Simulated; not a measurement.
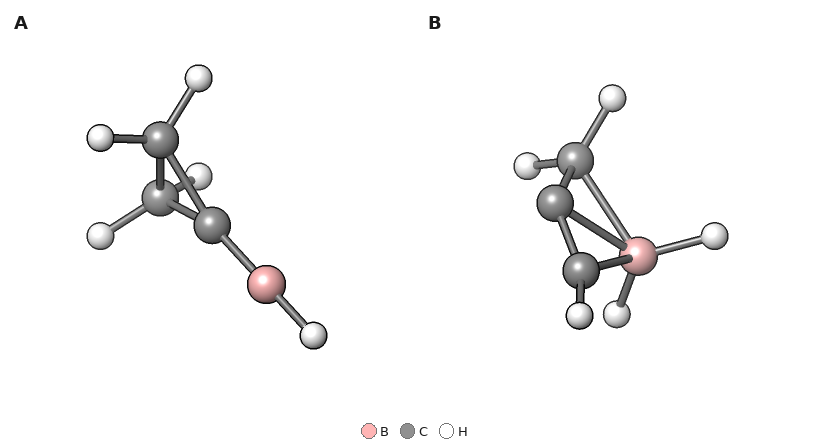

2 stationary structures of one formula. Geometries: PBE0-D4/def2-TZVP. Electronic energies: r2SCAN-D4/def2-TZVPP, without zero-point energy. No frequency run is at hand to confirm each as a minimum. Each is one conformer, not always the lowest.

> Which structure is the most stable?

B is lowest; A lies 0.435 eV above it.

Give E(B) − E(A) in eV at these levels too: PBE-D4/def2-TZVPP; B3LYP-D4/def2-TZVPP; ωB97M-V/def2-TZVPP; PBE0-D4/def2-TZVPP; PBE0-D4/def2-TZVP; r2SCAN-D4/def2-TZVPP; RHF-CCSD(T) (frozen core)/def2-TZVPP.

| level | E(B) − E(A) (eV) |
| --- | --- |
| PBE-D4/def2-TZVPP | −0.429 |
| B3LYP-D4/def2-TZVPP | −0.324 |
| ωB97M-V/def2-TZVPP | −0.403 |
| PBE0-D4/def2-TZVPP | −0.369 |
| PBE0-D4/def2-TZVP | −0.370 |
| r2SCAN-D4/def2-TZVPP | −0.435 |
| RHF-CCSD(T) (frozen core)/def2-TZVPP | −0.464 |

Run times: 14 timed runs behind this (inputs of 9 atoms) needed 1.9 to 49 s of wall time each (median 3.9 s), on 2 threads of Arm Neoverse V2. The hosts were shared with other jobs. The program was a development build.
